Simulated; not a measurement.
## Molecular dynamics, with input and output: WH2BrCl3OF2 (part 1 of 3)

WH2BrCl3OF2, computed with RKS PBE/def2-SVP.

It belongs to a series of runs on one base structure; here: dynamics from the highest image of the converged band.

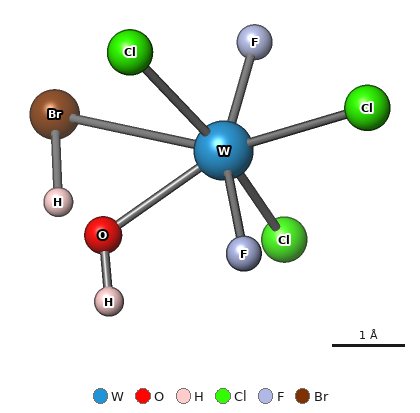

*The structure as given in the input (ball-and-stick view, seen at a tilt). Sticks mark near contacts.*

### The input
```yaml
crystal:
  periodic: [false, false, false]
  atoms:
    - { symbol: W, position_ang: [-0.141628, 0.101734, -0.052849] }
    - { symbol: O, position_ang: [-0.568064, -0.116593, 1.940846] }
    - { symbol: H, position_ang: [-0.796117, -1.017391, 2.254834] }
    - { symbol: Cl, position_ang: [1.883943, 0.900702, 0.685276] }
    - { symbol: F, position_ang: [-0.2854, 1.63843, -1.115089] }
    - { symbol: Cl, position_ang: [-2.397038, -0.192595, -0.453526] }
    - { symbol: F, position_ang: [0.084916, -1.746246, 0.339148] }
    - { symbol: Cl, position_ang: [0.690592, -0.735106, -2.052251] }
    - { symbol: Br, position_ang: [-1.335218, 2.536112, 1.751389] }
    - { symbol: H, position_ang: [-1.076087, 1.01235, 2.261023] }
basis:
  gaussian: { orbitals: def2-SVP }
hamiltonian:
  xc: pbe
md:
  timestep: 0.5
  n_steps: 200
  ensemble: nve
  temperature: 100.0
  initial_velocities: maxwell_boltzmann
  seed: 5106
```

Machine: 4 threads of Intel Xeon (Granite Rapids), 32 GiB of memory available, shared host.

Run as:
```bash
dft run input.yaml --threads 4 --pin off --max-ram 5120MiB --backend cpu --events-out ev --progress --plain --runs-dir out
```

### Log
```
Engine: dft, x86_64-unknown-linux-gnu
Functional definition: PBE
  parameter kappa = 0.804
  parameter beta = 0.06672455060314922
  exchange = pbe_x(kappa = kappa, mu = beta*pi^2/3)
  correlation = pbe_c(beta = beta)
1792 factors; their error is unknown
mean field evaluation 1: about -116890.0945 eV, gradient 7.9e1 eV
mean field evaluation 2: about -116594.2801 eV, gradient 3.2e2 eV
mean field evaluation 4: about -116896.6666 eV, gradient 4.9e1 eV
mean field evaluation 8: about -116902.1995 eV, gradient 1.1e0 eV
mean field evaluation 16: about -116902.0620 eV, gradient 1.7e-2 eV
mean field evaluation 32: about -116892.5288 eV, gradient 2.6e1 eV
mean field -116902.06198810 eV, -4296.0715389989 hartree, gradient 1.6e-5 eV, S^2 0.000000; 2 other end points of the search recorded, 0 dependent functions left out
the calculation of the forces begins
reference -116902.06205878 eV, -4296.0715415965 hartree; 64, 64 occupied and 106, 106 virtual orbitals, 1792 factors
md step     0: t =     0.00 fs  T =   100.0 K  F+E_penalty+E_count = -116902.06198810 eV  E_kin = 0.103408 eV  conserved = -116901.95858010 eV  (71 SCF iters)
these checks for a lower state are left out or cut short: starts, cluster_reference, orbital_swaps, neighbouring_geometries, increment
1792 factors; their error is unknown
mean field -116902.06198632 eV, -4296.0715389336 hartree, gradient 1.8e-5 eV, S^2 0.000000; 0 other end points of the search recorded, 0 dependent functions left out
the calculation of the forces begins
reference -116902.06205700 eV, -4296.0715415310 hartree; 64, 64 occupied and 106, 106 virtual orbitals, 1792 factors
md step     1: t =     0.50 fs  T =   100.0 K  F+E_penalty+E_count = -116902.06198632 eV  E_kin = 0.103411 eV  conserved = -116901.95857488 eV  (34 SCF iters)
[... from here on the SCF iterations and repeated set-up lines of each step are left out, up to the last step ...]
md step     2: t =     1.00 fs  T =    99.6 K  F+E_penalty+E_count = -116902.06159259 eV  E_kin = 0.103027 eV  conserved = -116901.95856556 eV  (35 SCF iters)
md step     3: t =     1.50 fs  T =    99.0 K  F+E_penalty+E_count = -116902.06094855 eV  E_kin = 0.102394 eV  conserved = -116901.95855471 eV  (35 SCF iters)
md step     4: t =     2.00 fs  T =    98.3 K  F+E_penalty+E_count = -116902.06021743 eV  E_kin = 0.101671 eV  conserved = -116901.95854686 eV  (34 SCF iters)
md step     5: t =     2.50 fs  T =    97.6 K  F+E_penalty+E_count = -116902.05951611 eV  E_kin = 0.100971 eV  conserved = -116901.95854495 eV  (35 SCF iters)
md step     6: t =     3.00 fs  T =    97.0 K  F+E_penalty+E_count = -116902.05887115 eV  E_kin = 0.100322 eV  conserved = -116901.95854881 eV  (34 SCF iters)
md step     7: t =     3.50 fs  T =    96.4 K  F+E_penalty+E_count = -116902.05822001 eV  E_kin = 0.099664 eV  conserved = -116901.95855560 eV  (34 SCF iters)
md step     8: t =     4.00 fs  T =    95.6 K  F+E_penalty+E_count = -116902.05745525 eV  E_kin = 0.098894 eV  conserved = -116901.95856102 eV  (34 SCF iters)
md step     9: t =     4.50 fs  T =    94.7 K  F+E_penalty+E_count = -116902.05648999 eV  E_kin = 0.097928 eV  conserved = -116901.95856238 eV  (34 SCF iters)
md step    10: t =     5.00 fs  T =    93.6 K  F+E_penalty+E_count = -116902.05530719 eV  E_kin = 0.096749 eV  conserved = -116901.95855782 eV  (35 SCF iters)
md step    11: t =     5.50 fs  T =    92.3 K  F+E_penalty+E_count = -116902.05397816 eV  E_kin = 0.095429 eV  conserved = -116901.95854959 eV  (35 SCF iters)
md step    12: t =     6.00 fs  T =    91.0 K  F+E_penalty+E_count = -116902.05263499 eV  E_kin = 0.094094 eV  conserved = -116901.95854055 eV  (35 SCF iters)
md step    13: t =     6.50 fs  T =    89.8 K  F+E_penalty+E_count = -116902.05142070 eV  E_kin = 0.092886 eV  conserved = -116901.95853445 eV  (34 SCF iters)
md step    14: t =     7.00 fs  T =    88.9 K  F+E_penalty+E_count = -116902.05043354 eV  E_kin = 0.091900 eV  conserved = -116901.95853358 eV  (34 SCF iters)
md step    15: t =     7.50 fs  T =    88.1 K  F+E_penalty+E_count = -116902.04969139 eV  E_kin = 0.091153 eV  conserved = -116901.95853816 eV  (35 SCF iters)
md step    16: t =     8.00 fs  T =    87.6 K  F+E_penalty+E_count = -116902.04912900 eV  E_kin = 0.090582 eV  conserved = -116901.95854659 eV  (35 SCF iters)
md step    17: t =     8.50 fs  T =    87.1 K  F+E_penalty+E_count = -116902.04862696 eV  E_kin = 0.090072 eV  conserved = -116901.95855486 eV  (35 SCF iters)
md step    18: t =     9.00 fs  T =    86.6 K  F+E_penalty+E_count = -116902.04806629 eV  E_kin = 0.089506 eV  conserved = -116901.95855995 eV  (35 SCF iters)
md step    19: t =     9.50 fs  T =    85.9 K  F+E_penalty+E_count = -116902.04738030 eV  E_kin = 0.088821 eV  conserved = -116901.95855969 eV  (35 SCF iters)
md step    20: t =    10.00 fs  T =    85.1 K  F+E_penalty+E_count = -116902.04658647 eV  E_kin = 0.088032 eV  conserved = -116901.95855439 eV  (35 SCF iters)
md step    21: t =    10.50 fs  T =    84.4 K  F+E_penalty+E_count = -116902.04577983 eV  E_kin = 0.087233 eV  conserved = -116901.95854653 eV  (33 SCF iters)
md step    22: t =    11.00 fs  T =    83.7 K  F+E_penalty+E_count = -116902.04509076 eV  E_kin = 0.086550 eV  conserved = -116901.95854103 eV  (34 SCF iters)
md step    23: t =    11.50 fs  T =    83.2 K  F+E_penalty+E_count = -116902.04462144 eV  E_kin = 0.086081 eV  conserved = -116901.95854046 eV  (34 SCF iters)
md step    24: t =    12.00 fs  T =    83.0 K  F+E_penalty+E_count = -116902.04440091 eV  E_kin = 0.085856 eV  conserved = -116901.95854525 eV  (34 SCF iters)
md step    25: t =    12.50 fs  T =    83.0 K  F+E_penalty+E_count = -116902.04437690 eV  E_kin = 0.085824 eV  conserved = -116901.95855262 eV  (35 SCF iters)
md step    26: t =    13.00 fs  T =    83.1 K  F+E_penalty+E_count = -116902.04445402 eV  E_kin = 0.085895 eV  conserved = -116901.95855896 eV  (35 SCF iters)
md step    27: t =    13.50 fs  T =    83.2 K  F+E_penalty+E_count = -116902.04455439 eV  E_kin = 0.085994 eV  conserved = -116901.95856023 eV  (34 SCF iters)
md step    28: t =    14.00 fs  T =    83.3 K  F+E_penalty+E_count = -116902.04467412 eV  E_kin = 0.086119 eV  conserved = -116901.95855557 eV  (35 SCF iters)
md step    29: t =    14.50 fs  T =    83.5 K  F+E_penalty+E_count = -116902.04490063 eV  E_kin = 0.086354 eV  conserved = -116901.95854661 eV  (34 SCF iters)
md step    30: t =    15.00 fs  T =    84.0 K  F+E_penalty+E_count = -116902.04538566 eV  E_kin = 0.086848 eV  conserved = -116901.95853728 eV  (34 SCF iters)
md step    31: t =    15.50 fs  T =    84.9 K  F+E_penalty+E_count = -116902.04628284 eV  E_kin = 0.087751 eV  conserved = -116901.95853219 eV  (34 SCF iters)
md step    32: t =    16.00 fs  T =    86.2 K  F+E_penalty+E_count = -116902.04767677 eV  E_kin = 0.089142 eV  conserved = -116901.95853521 eV  (35 SCF iters)
md step    33: t =    16.50 fs  T =    88.0 K  F+E_penalty+E_count = -116902.04953005 eV  E_kin = 0.090984 eV  conserved = -116901.95854599 eV  (34 SCF iters)
md step    34: t =    17.00 fs  T =    90.0 K  F+E_penalty+E_count = -116902.05167717 eV  E_kin = 0.093115 eV  conserved = -116901.95856253 eV  (35 SCF iters)
md step    35: t =    17.50 fs  T =    92.1 K  F+E_penalty+E_count = -116902.05386163 eV  E_kin = 0.095282 eV  conserved = -116901.95858001 eV  (35 SCF iters)
md step    36: t =    18.00 fs  T =    94.0 K  F+E_penalty+E_count = -116902.05581160 eV  E_kin = 0.097219 eV  conserved = -116901.95859252 eV  (35 SCF iters)
md step    37: t =    18.50 fs  T =    95.5 K  F+E_penalty+E_count = -116902.05732770 eV  E_kin = 0.098731 eV  conserved = -116901.95859662 eV  (35 SCF iters)
md step    38: t =    19.00 fs  T =    96.5 K  F+E_penalty+E_count = -116902.05834545 eV  E_kin = 0.099755 eV  conserved = -116901.95859076 eV  (35 SCF iters)
md step    39: t =    19.50 fs  T =    97.1 K  F+E_penalty+E_count = -116902.05895469 eV  E_kin = 0.100377 eV  conserved = -116901.95857737 eV  (35 SCF iters)
md step    40: t =    20.00 fs  T =    97.5 K  F+E_penalty+E_count = -116902.05936305 eV  E_kin = 0.100802 eV  conserved = -116901.95856110 eV  (164 SCF iters)
md step    41: t =    20.50 fs  T =    97.9 K  F+E_penalty+E_count = -116902.05982318 eV  E_kin = 0.101276 eV  conserved = -116901.95854711 eV  (35 SCF iters)
md step    42: t =    21.00 fs  T =    98.7 K  F+E_penalty+E_count = -116902.06055526 eV  E_kin = 0.102017 eV  conserved = -116901.95853861 eV  (35 SCF iters)
md step    43: t =    21.50 fs  T =    99.8 K  F+E_penalty+E_count = -116902.06169820 eV  E_kin = 0.103163 eV  conserved = -116901.95853550 eV  (35 SCF iters)
md step    44: t =    22.00 fs  T =   101.3 K  F+E_penalty+E_count = -116902.06330579 eV  E_kin = 0.104770 eV  conserved = -116901.95853589 eV  (35 SCF iters)
md step    45: t =    22.50 fs  T =   103.3 K  F+E_penalty+E_count = -116902.06537499 eV  E_kin = 0.106838 eV  conserved = -116901.95853689 eV  (36 SCF iters)
md step    46: t =    23.00 fs  T =   105.7 K  F+E_penalty+E_count = -116902.06788548 eV  E_kin = 0.109347 eV  conserved = -116901.95853821 eV  (37 SCF iters)
md step    47: t =    23.50 fs  T =   108.6 K  F+E_penalty+E_count = -116902.07081718 eV  E_kin = 0.112277 eV  conserved = -116901.95853982 eV  (37 SCF iters)
md step    48: t =    24.00 fs  T =   111.8 K  F+E_penalty+E_count = -116902.07414535 eV  E_kin = 0.115602 eV  conserved = -116901.95854346 eV  (37 SCF iters)
md step    49: t =    24.50 fs  T =   115.3 K  F+E_penalty+E_count = -116902.07781342 eV  E_kin = 0.119262 eV  conserved = -116901.95855106 eV  (37 SCF iters)
md step    50: t =    25.00 fs  T =   119.1 K  F+E_penalty+E_count = -116902.08170511 eV  E_kin = 0.123142 eV  conserved = -116901.95856293 eV  (36 SCF iters)
md step    51: t =    25.50 fs  T =   122.9 K  F+E_penalty+E_count = -116902.08563736 eV  E_kin = 0.127060 eV  conserved = -116901.95857747 eV  (38 SCF iters)
md step    52: t =    26.00 fs  T =   126.5 K  F+E_penalty+E_count = -116902.08938439 eV  E_kin = 0.130793 eV  conserved = -116901.95859140 eV  (38 SCF iters)
md step    53: t =    26.50 fs  T =   129.7 K  F+E_penalty+E_count = -116902.09273085 eV  E_kin = 0.134131 eV  conserved = -116901.95860032 eV  (39 SCF iters)
md step    54: t =    27.00 fs  T =   132.4 K  F+E_penalty+E_count = -116902.09553864 eV  E_kin = 0.136938 eV  conserved = -116901.95860074 eV  (39 SCF iters)
md step    55: t =    27.50 fs  T =   134.6 K  F+E_penalty+E_count = -116902.09780028 eV  E_kin = 0.139209 eV  conserved = -116901.95859173 eV  (39 SCF iters)
md step    56: t =    28.00 fs  T =   136.4 K  F+E_penalty+E_count = -116902.09965258 eV  E_kin = 0.141077 eV  conserved = -116901.95857558 eV  (39 SCF iters)
md step    57: t =    28.50 fs  T =   138.1 K  F+E_penalty+E_count = -116902.10133767 eV  E_kin = 0.142779 eV  conserved = -116901.95855858 eV  (39 SCF iters)
md step    58: t =    29.00 fs  T =   139.8 K  F+E_penalty+E_count = -116902.10311400 eV  E_kin = 0.144567 eV  conserved = -116901.95854711 eV  (39 SCF iters)
md step    59: t =    29.50 fs  T =   141.8 K  F+E_penalty+E_count = -116902.10515446 eV  E_kin = 0.146608 eV  conserved = -116901.95854620 eV  (39 SCF iters)
md step    60: t =    30.00 fs  T =   144.0 K  F+E_penalty+E_count = -116902.10746972 eV  E_kin = 0.148913 eV  conserved = -116901.95855669 eV  (39 SCF iters)
md step    61: t =    30.50 fs  T =   146.3 K  F+E_penalty+E_count = -116902.10989542 eV  E_kin = 0.151321 eV  conserved = -116901.95857485 eV  (39 SCF iters)
md step    62: t =    31.00 fs  T =   148.5 K  F+E_penalty+E_count = -116902.11215051 eV  E_kin = 0.153557 eV  conserved = -116901.95859353 eV  (38 SCF iters)
md step    63: t =    31.50 fs  T =   150.2 K  F+E_penalty+E_count = -116902.11394473 eV  E_kin = 0.155339 eV  conserved = -116901.95860579 eV  (38 SCF iters)
md step    64: t =    32.00 fs  T =   151.3 K  F+E_penalty+E_count = -116902.11508780 eV  E_kin = 0.156481 eV  conserved = -116901.95860714 eV  (38 SCF iters)
md step    65: t =    32.50 fs  T =   151.8 K  F+E_penalty+E_count = -116902.11555955 eV  E_kin = 0.156962 eV  conserved = -116901.95859724 eV  (38 SCF iters)
md step    66: t =    33.00 fs  T =   151.8 K  F+E_penalty+E_count = -116902.11551710 eV  E_kin = 0.156938 eV  conserved = -116901.95857914 eV  (38 SCF iters)
md step    67: t =    33.50 fs  T =   151.5 K  F+E_penalty+E_count = -116902.11524524 eV  E_kin = 0.156687 eV  conserved = -116901.95855836 eV  (37 SCF iters)
md step    68: t =    34.00 fs  T =   151.4 K  F+E_penalty+E_count = -116902.11507205 eV  E_kin = 0.156532 eV  conserved = -116901.95854031 eV  (37 SCF iters)
md step    69: t =    34.50 fs  T =   151.6 K  F+E_penalty+E_count = -116902.11528328 eV  E_kin = 0.156754 eV  conserved = -116901.95852895 eV  (38 SCF iters)
md step    70: t =    35.00 fs  T =   152.3 K  F+E_penalty+E_count = -116902.11606007 eV  E_kin = 0.157535 eV  conserved = -116901.95852545 eV  (37 SCF iters)
md step    71: t =    35.50 fs  T =   153.7 K  F+E_penalty+E_count = -116902.11745629 eV  E_kin = 0.158927 eV  conserved = -116901.95852890 eV  (38 SCF iters)
md step    72: t =    36.00 fs  T =   155.6 K  F+E_penalty+E_count = -116902.11941320 eV  E_kin = 0.160876 eV  conserved = -116901.95853684 eV  (36 SCF iters)
md step    73: t =    36.50 fs  T =   157.9 K  F+E_penalty+E_count = -116902.12179938 eV  E_kin = 0.163253 eV  conserved = -116901.95854653 eV  (38 SCF iters)
md step    74: t =    37.00 fs  T =   160.4 K  F+E_penalty+E_count = -116902.12445485 eV  E_kin = 0.165899 eV  conserved = -116901.95855635 eV  (38 SCF iters)
md step    75: t =    37.50 fs  T =   163.1 K  F+E_penalty+E_count = -116902.12721876 eV  E_kin = 0.168653 eV  conserved = -116901.95856590 eV  (38 SCF iters)
md step    76: t =    38.00 fs  T =   165.7 K  F+E_penalty+E_count = -116902.12993341 eV  E_kin = 0.171357 eV  conserved = -116901.95857687 eV  (38 SCF iters)
md step    77: t =    38.50 fs  T =   168.1 K  F+E_penalty+E_count = -116902.13242780 eV  E_kin = 0.173838 eV  conserved = -116901.95858986 eV  (38 SCF iters)
md step    78: t =    39.00 fs  T =   170.1 K  F+E_penalty+E_count = -116902.13450905 eV  E_kin = 0.175905 eV  conserved = -116901.95860360 eV  (38 SCF iters)
md step    79: t =    39.50 fs  T =   171.5 K  F+E_penalty+E_count = -116902.13598202 eV  E_kin = 0.177368 eV  conserved = -116901.95861446 eV  (38 SCF iters)
md step    80: t =    40.00 fs  T =   172.2 K  F+E_penalty+E_count = -116902.13670467 eV  E_kin = 0.178087 eV  conserved = -116901.95861769 eV  (38 SCF iters)
md step    81: t =    40.50 fs  T =   172.2 K  F+E_penalty+E_count = -116902.13665797 eV  E_kin = 0.178048 eV  conserved = -116901.95861021 eV  (38 SCF iters)
md step    82: t =    41.00 fs  T =   171.5 K  F+E_penalty+E_count = -116902.13598868 eV  E_kin = 0.177396 eV  conserved = -116901.95859313 eV  (37 SCF iters)
md step    83: t =    41.50 fs  T =   170.6 K  F+E_penalty+E_count = -116902.13498840 eV  E_kin = 0.176416 eV  conserved = -116901.95857218 eV  (38 SCF iters)
md step    84: t =    42.00 fs  T =   169.7 K  F+E_penalty+E_count = -116902.13400344 eV  E_kin = 0.175448 eV  conserved = -116901.95855565 eV  (39 SCF iters)
md step    85: t =    42.50 fs  T =   169.0 K  F+E_penalty+E_count = -116902.13330829 eV  E_kin = 0.174758 eV  conserved = -116901.95854990 eV  (38 SCF iters)
md step    86: t =    43.00 fs  T =   168.7 K  F+E_penalty+E_count = -116902.13300313 eV  E_kin = 0.174446 eV  conserved = -116901.95855728 eV  (38 SCF iters)
md step    87: t =    43.50 fs  T =   168.7 K  F+E_penalty+E_count = -116902.13298028 eV  E_kin = 0.174406 eV  conserved = -116901.95857436 eV  (38 SCF iters)
md step    88: t =    44.00 fs  T =   168.6 K  F+E_penalty+E_count = -116902.13297668 eV  E_kin = 0.174383 eV  conserved = -116901.95859372 eV  (37 SCF iters)
md step    89: t =    44.50 fs  T =   168.3 K  F+E_penalty+E_count = -116902.13268673 eV  E_kin = 0.174079 eV  conserved = -116901.95860737 eV  (36 SCF iters)
```

Run time: the PBE/def2-SVP dynamics run behind this (10 atoms in its input) took 5.4 min of wall time on 4 threads of Intel Xeon 6975P-C (Granite Rapids). The machine was shared with other jobs. The program was a development build.
